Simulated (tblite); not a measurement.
**Geometry relaxation, with input and output: C$_{5}$H$_{10}$Ge**

System: C$_{5}$H$_{10}$Ge, SMILES [GeH3][CH]1CC=CC1.
Method: GFN2-xTB geometry optimisation, gas phase (tblite 0.8.0).

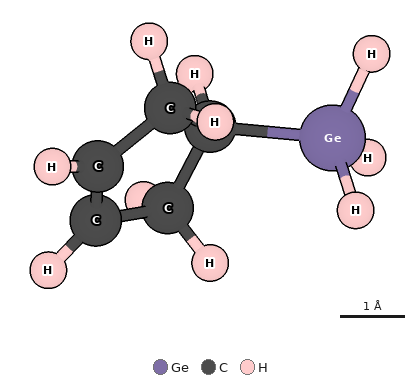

Figure 1. The input geometry (ball-and-stick view, seen at a tilt). Sticks mark near contacts. Bond lengths as drawn: C–C 1.33 to 1.54 Å, C–Ge 1.94 Å, C–H 1.07 to 1.12 Å and Ge–H 1.54 to 1.56 Å.

### Input file
```
{"job": {"xc": "GFN2-xTB", "basis": "xTB", "kind": "relax"}, "charge": 0, "multiplicity": 1}
Ge    -2.150000    -0.205600     0.103500
C     -0.298000     0.138500     0.584200
C      0.345800     1.238300    -0.258500
C      1.655900     0.693100    -0.665100
C      1.791800    -0.582900    -0.297000
C      0.584000    -1.106500     0.388200
H     -2.985600     1.093100     0.314300
H     -2.223600    -0.619900    -1.381100
H     -2.720100    -1.342100     0.994500
H     -0.266000     0.433800     1.668900
H      0.467800     2.172900     0.325000
H     -0.258600     1.451800    -1.176300
H      2.405600     1.239200    -1.197700
H      2.674500    -1.176600    -0.539400
H      0.869100    -1.550600     1.366800
H      0.099800    -1.867600    -0.241700
```

The first line tells a small driver script what to run in tblite; the rest is the geometry in Å.

Machine: 1 CPU thread, shared host.

Run as:
```bash
OMP_NUM_THREADS=1 python <driver script> task.json out
```

### What the program printed
```
step      E/eV     max force
  0    -481.26290    1.389
  1    -481.34008    1.055
  2    -481.36864    0.546
  3    -481.39145    0.331
  4    -481.40780    0.398
  5    -481.41223    0.284
  6    -481.41882    0.231
  7    -481.42085    0.168
  8    -481.42309    0.137
  9    -481.42402    0.091
 10    -481.42506    0.112
 11    -481.42602    0.098
 12    -481.42687    0.065
 13    -481.42727    0.050
 14    -481.42745    0.031
 15    -481.42745    0.031
 16    -481.42752    0.026
 17    -481.42777    0.037
 18    -481.42782    0.033
 19    -481.42789    0.021
 20    -481.42795    0.023
 21    -481.42799    0.018
 22    -481.42804    0.017
 23    -481.42809    0.019
 24    -481.42816    0.031
 25    -481.42823    0.031
 26    -481.42831    0.027
 27    -481.42841    0.030
 28    -481.42856    0.042
 29    -481.42875    0.049
 30    -481.42897    0.045
 31    -481.42918    0.037
 32    -481.42940    0.048
 33    -481.42973    0.070
 34    -481.43032    0.107
 35    -481.43133    0.125
 36    -481.43254    0.094
 37    -481.43363    0.070
 38    -481.43463    0.093
 39    -481.43576    0.149
 40    -481.43665    0.137
 41    -481.43744    0.076
 42    -481.43793    0.041
 43    -481.43824    0.054
 44    -481.43844    0.067
 45    -481.43878    0.052
 46    -481.43892    0.026
 47    -481.43899    0.023
 48    -481.43905    0.028
 49    -481.43914    0.037
 50    -481.43921    0.028
 51    -481.43927    0.021
 52    -481.43930    0.018
 53    -481.43934    0.017
 54    -481.43938    0.016
 55    -481.43941    0.015
 56    -481.43944    0.015
 57    -481.43947    0.015
 58    -481.43951    0.018
 59    -481.43955    0.012
 60    -481.43956    0.007
 61    -481.43957    0.005
 62    -481.43957    0.005
 63    -481.43957    0.004
```

### Trajectory as extended XYZ (Å, eV, eV/Å), 7 of the 12 frames kept, from step=0 to step=63
```
16
Properties=species:S:1:pos:R:3:forces:R:3 step=0 energy=-481.26290
Ge   -2.1500   -0.2056    0.1035   -0.9040  -0.0010  -0.0570
C    -0.2980    0.1385    0.5842    0.2350   0.0220   1.0010
C     0.3458    1.2383   -0.2585   -0.4700   0.9980  -0.2570
C     1.6559    0.6931   -0.6651    0.4470  -1.2830   0.2900
C     1.7918   -0.5829   -0.2970    0.6160   0.7050  -0.7690
C     0.5840   -1.1065    0.3882    0.2730  -0.3580   0.6550
H    -2.9856    1.0931    0.3143    0.2420  -0.6630  -0.1490
H    -2.2236   -0.6199   -1.3811   -0.0800   0.1330   0.5570
H    -2.7201   -1.3421    0.9945    0.1120   0.4820  -0.4540
H    -0.2660    0.4338    1.6689    0.0610  -0.1860  -0.8140
H     0.4678    2.1729    0.3250   -0.1970  -0.2670  -0.4140
H    -0.2586    1.4518   -1.1763    0.2910   0.0940   0.5630
H     2.4056    1.2392   -1.1977    0.0410   0.3000  -0.0980
H     2.6745   -1.1766   -0.5394   -0.4360   0.0490   0.2600
H     0.8691   -1.5506    1.3668   -0.2980  -0.0330  -0.5470
H     0.0998   -1.8676   -0.2417    0.0680   0.0080   0.2350
16
Properties=species:S:1:pos:R:3:forces:R:3 step=11 energy=-481.42602
Ge   -2.1650   -0.1993    0.1165    0.0350  -0.0140  -0.0070
C    -0.2773    0.1384    0.5999   -0.0980  -0.0060   0.0060
C     0.3533    1.2531   -0.2619   -0.0360  -0.0230   0.0290
C     1.6767    0.6845   -0.6667    0.0080   0.0070   0.0010
C     1.8125   -0.5809   -0.3140    0.0140   0.0020  -0.0190
C     0.6079   -1.1101    0.3971   -0.0470   0.0380   0.0270
H    -3.0107    1.0215    0.2924   -0.0440   0.0100   0.0020
H    -2.2616   -0.6101   -1.3215   -0.0050   0.0090   0.0320
H    -2.7587   -1.3001    0.9382   -0.0370  -0.0050   0.0010
H    -0.2307    0.4371    1.6512    0.0350  -0.0120  -0.0460
H     0.4578    2.1878    0.2949    0.0250  -0.0220  -0.0220
H    -0.2467    1.4760   -1.1542    0.0340  -0.0280   0.0280
H     2.3942    1.2816   -1.2027    0.0380  -0.0110  -0.0070
H     2.6609   -1.2136   -0.5100    0.0390   0.0130  -0.0080
H     0.8666   -1.5837    1.3470    0.0180   0.0030  -0.0130
H     0.1133   -1.8731   -0.2176    0.0220   0.0380  -0.0050
16
Properties=species:S:1:pos:R:3:forces:R:3 step=22 energy=-481.42804
Ge   -2.1702   -0.1988    0.1231    0.0020   0.0040   0.0050
C    -0.2804    0.1379    0.5996    0.0150   0.0020  -0.0020
C     0.3538    1.2501   -0.2624    0.0080   0.0000  -0.0070
C     1.6804    0.6851   -0.6660    0.0010   0.0080   0.0020
C     1.8166   -0.5799   -0.3137   -0.0010  -0.0100   0.0090
C     0.6079   -1.1077    0.3954    0.0040  -0.0010  -0.0050
H    -3.0270    1.0171    0.2937   -0.0060   0.0040   0.0060
H    -2.2648   -0.6081   -1.3129   -0.0060  -0.0040  -0.0120
H    -2.7763   -1.2989    0.9377   -0.0060  -0.0030   0.0090
H    -0.2248    0.4368    1.6490    0.0100   0.0010  -0.0010
H     0.4620    2.1855    0.2911   -0.0050   0.0000  -0.0080
H    -0.2427    1.4688   -1.1561    0.0030  -0.0020  -0.0040
H     2.4032    1.2788   -1.2005   -0.0110   0.0010   0.0110
H     2.6704   -1.2074   -0.5083   -0.0110   0.0050   0.0120
H     0.8683   -1.5837    1.3435   -0.0020  -0.0060  -0.0090
H     0.1160   -1.8667   -0.2245    0.0050   0.0010  -0.0060
16
Properties=species:S:1:pos:R:3:forces:R:3 step=34 energy=-481.43032
Ge   -2.1825   -0.1918    0.1515    0.1030  -0.0150  -0.0240
C    -0.2764    0.1341    0.5875   -0.0170   0.0150  -0.0070
C     0.3502    1.2396   -0.2879    0.0050   0.0030  -0.0070
C     1.6983    0.6929   -0.6456   -0.0020  -0.0020   0.0040
C     1.8367   -0.5713   -0.2896   -0.0080   0.0080   0.0050
C     0.6055   -1.1127    0.3684   -0.0290   0.0020   0.0090
H    -3.0426    1.0139    0.3315   -0.0160   0.0940   0.0100
H    -2.2963   -0.6037   -1.2816   -0.0110  -0.0060  -0.0250
H    -2.7962   -1.2797    0.9693    0.0080  -0.0640   0.0500
H    -0.1875    0.4370    1.6339   -0.0220  -0.0100  -0.0050
H     0.4246    2.1907    0.2441   -0.0130  -0.0060  -0.0050
H    -0.2281    1.4236   -1.2013   -0.0020  -0.0240   0.0030
H     2.4277    1.2994   -1.1558    0.0080  -0.0130   0.0140
H     2.7006   -1.1940   -0.4494    0.0090   0.0210  -0.0110
H     0.8313   -1.6242    1.3059    0.0010  -0.0050   0.0100
H     0.1273   -1.8450   -0.2925   -0.0130   0.0030  -0.0200
16
Properties=species:S:1:pos:R:3:forces:R:3 step=40 energy=-481.43665
Ge   -2.1901   -0.1796    0.2032   -0.1340   0.0180   0.0210
C    -0.2719    0.1276    0.5595    0.0020  -0.0190   0.0090
C     0.3403    1.2149   -0.3416    0.0050   0.0020  -0.0090
C     1.7305    0.7105   -0.5960   -0.0220   0.0240   0.0200
C     1.8693   -0.5531   -0.2346   -0.0160  -0.0290   0.0090
C     0.5914   -1.1220    0.3110    0.0420  -0.0110  -0.0200
H    -3.0295    1.0517    0.4060    0.0680  -0.0730   0.0130
H    -2.3809   -0.5971   -1.2221    0.0110  -0.0020  -0.0120
H    -2.7821   -1.2682    1.0525    0.0460   0.0640  -0.0150
H    -0.1316    0.4322    1.6003   -0.0260   0.0010   0.0000
H     0.3268    2.1963    0.1373    0.0190  -0.0080  -0.0390
H    -0.1997    1.3020   -1.2930    0.0250   0.0050   0.0110
H     2.4820    1.3390   -1.0459   -0.0180  -0.0390   0.0310
H     2.7590   -1.1549   -0.3282   -0.0420   0.0330  -0.0090
H     0.7402   -1.7077    1.2217    0.0060   0.0140  -0.0610
H     0.1386   -1.7824   -0.4414    0.0330   0.0190   0.0510
16
Properties=species:S:1:pos:R:3:forces:R:3 step=51 energy=-481.43927
Ge   -2.1980   -0.1775    0.2109   -0.0090   0.0000   0.0010
C    -0.2762    0.1231    0.5475    0.0010   0.0010  -0.0040
C     0.3372    1.2078   -0.3562    0.0010   0.0020  -0.0070
C     1.7363    0.7163   -0.5779    0.0040   0.0090   0.0190
C     1.8736   -0.5485   -0.2211    0.0080  -0.0020   0.0020
C     0.5887   -1.1245    0.2942    0.0080   0.0030  -0.0060
H    -3.0151    1.0556    0.4380   -0.0020   0.0040  -0.0020
H    -2.4061   -0.5966   -1.2106   -0.0140  -0.0020   0.0000
H    -2.7684   -1.2520    1.0826    0.0000  -0.0040   0.0000
H    -0.1341    0.4288    1.5880    0.0050  -0.0010   0.0000
H     0.3029    2.1987    0.0999    0.0030  -0.0080   0.0050
H    -0.1830    1.2696   -1.3198   -0.0040   0.0030  -0.0070
H     2.4964    1.3491   -1.0036   -0.0020  -0.0060   0.0030
H     2.7676   -1.1430   -0.3004    0.0020  -0.0040  -0.0060
H     0.7231   -1.7285    1.1933    0.0000   0.0110  -0.0070
H     0.1475   -1.7694   -0.4761    0.0000  -0.0050   0.0110
16
Properties=species:S:1:pos:R:3:forces:R:3 step=63 energy=-481.43957
Ge   -2.2018   -0.1774    0.2114    0.0040   0.0000  -0.0010
C    -0.2772    0.1216    0.5406   -0.0020   0.0000   0.0000
C     0.3384    1.2072   -0.3600   -0.0020  -0.0010   0.0020
C     1.7399    0.7186   -0.5719    0.0010  -0.0030  -0.0010
C     1.8759   -0.5480   -0.2205    0.0010   0.0020   0.0020
C     0.5898   -1.1252    0.2901   -0.0030   0.0010   0.0010
H    -3.0148    1.0577    0.4433    0.0000   0.0000   0.0010
H    -2.4265   -0.5980   -1.2073   -0.0030   0.0000  -0.0010
H    -2.7666   -1.2507    1.0883    0.0000   0.0000   0.0010
H    -0.1349    0.4271    1.5814   -0.0020  -0.0010  -0.0020
H     0.2985    2.1972    0.0972    0.0020   0.0010   0.0000
H    -0.1754    1.2680   -1.3273   -0.0010   0.0020   0.0010
H     2.5023    1.3527   -0.9910    0.0020   0.0010  -0.0030
H     2.7700   -1.1424   -0.2995    0.0030   0.0000   0.0010
H     0.7233   -1.7254    1.1916    0.0010  -0.0020  -0.0010
H     0.1512   -1.7741   -0.4779    0.0010  -0.0010   0.0000
```

### Results in brief

- outcome: converged
- total energy: −481.4396 eV
- peak memory: 0.18 GiB

Timing: the GFN2-xTB geometry optimisation behind this (16 atoms in its input) needed 0.21 s of wall time on one thread of AMD EPYC 9B45. The machine was shared, so the time is rough.
